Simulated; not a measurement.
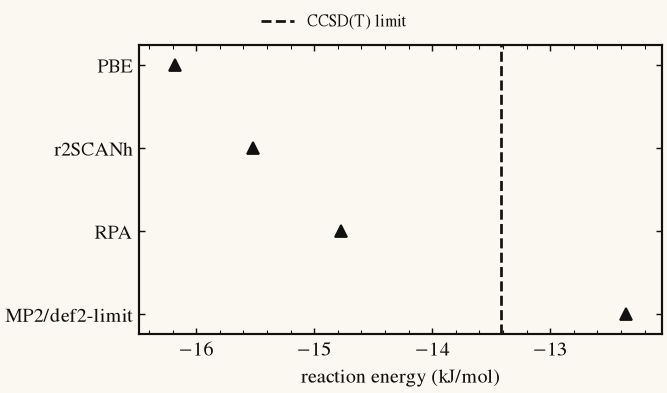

Electronic reaction energy of BSi₂NH₈ (BN([SiH3])[SiH3]) + CH₆FGeN ([CH3][GeH]([NH2])[F]) → CH₇BFGeN (B[NH][GeH]([CH3])[F]) + Si₂NH₇ ([SiH3]N[SiH3]) (SMILES in brackets) at several levels (functionals in def2-TZVPP unless a basis is named), isolated molecules at PBE0-D4 triple-zeta geometries, minima by their frequencies, no zero-point or thermal terms. The line is frozen-core CCSD(T) at the basis limit (MP2 extrapolated from triple and quadruple zeta, plus CCSD(T) less MP2 in a smaller set). RPA holds a correlation term that converges slowly with the basis, so part of the distance to the limit is basis error.

What range do the values span, the line included?

Answer. From −16.2 kJ/mol (PBE) to −12.4 kJ/mol (MP2/def2-limit).

What do zero-point energy and temperature add?

Answer. Zero-point change 0.4 kJ/mol; at 298.15 K and 1 bar the CCSD(T) limit plus thermal terms gives an enthalpy of reaction of −12.5 and a free energy of −17.8 kJ/mol (harmonic PBE0-D4 modes, ideal gas).

Caveats: no scalar relativity up to krypton; outer-core shells are correlated without core-valence functions, which makes the correlated values less sure; one conformer of each flexible molecule.
